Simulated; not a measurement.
## GeH2O2 (charge +1): single-point calculation

The run: single-point calculation of GeH2O2, charge +1, multiplicity 2. Method and program: PBE/def2-SVP, UKS.

The geometry was optimised with PBE/def2-SVP.

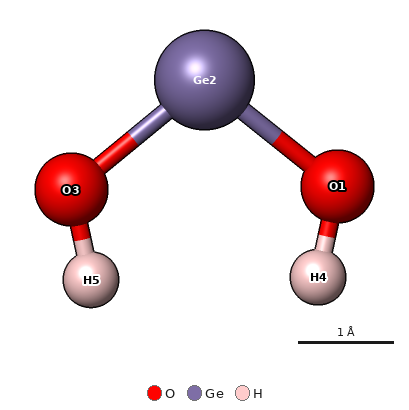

Fig. 1: The structure as given in the input (ball-and-stick view, seen at a tilt; atoms are numbered from 1 in the order of the input). Sticks mark near contacts. Bond lengths as drawn: Ge–O 1.82 Å and H–O 0.98 Å.

**Input**
```yaml
crystal:
  periodic: [false, false, false]
  atoms:
    - {symbol: O, position_ang: [-1.358938, -0.099402, -0.384390]}
    - {symbol: Ge, position_ang: [-0.321134, -0.908093, 0.867925]}
    - {symbol: O, position_ang: [1.300156, -0.142785, 0.576317]}
    - {symbol: H, position_ang: [-0.919777, 0.556853, -0.960545]}
    - {symbol: H, position_ang: [1.349692, 0.519827, -0.140607]}
basis:
  gaussian:
    orbitals: def2-SVP
total_charge: 1
magnetization:
  spin_polarized: true
  initial_magnetization: 1
hamiltonian:
  xc: pbe
```

Machine: 1 thread of Arm Neoverse V1, 24 GiB of memory available, shared host.

Run as:
```bash
dft run input.yaml --threads 1 --pin off --max-ram 3480MiB --events-out events.jsonl --progress --plain --runs-dir runs
```

**The program's output**
```
Functional definition: PBE
  name "PBE"
  parameter kappa = 0.804
  parameter beta = 0.06672455060314922
  exchange = pbe_x(kappa = kappa, mu = beta*pi^2/3)
  correlation = pbe_c(beta = beta)
753 factors; their error is unknown
mean field evaluation 1: about -60582.7258 eV, gradient 8.8e1 eV
mean field evaluation 2: about -60333.7486 eV, gradient 1.9e2 eV
mean field evaluation 4: about -60606.9202 eV, gradient 3.1e1 eV
mean field evaluation 8: about -60612.7545 eV, gradient 3.3e-1 eV
mean field evaluation 16: about -60612.7106 eV, gradient 9.3e-5 eV
mean field evaluation 32: about -60612.0820 eV, gradient 8.2e-2 eV
mean field evaluation 64: about -60612.1462 eV, gradient 8.7e0 eV
mean field -60612.71059501 eV, -2227.4760295956 hartree, gradient 2.3e-6 eV, S^2 0.752482; 7 other end points of the search recorded, 0 dependent functions left out
reference -60612.71062268 eV, -2227.4760306128 hartree; 25, 24 occupied and 45, 46 virtual orbitals, 753 factors
Total energy: -60612.71062268 eV, -2227.4760306128 hartree
```

**Results in brief**

```tsv
quantity	value
outcome	converged
total energy	−2227.476031 hartree
basis functions	70
⟨S²⟩	0.752
SCF solution under orbital rotations	stable
wall time	12 s
peak memory	0.14 GiB
```
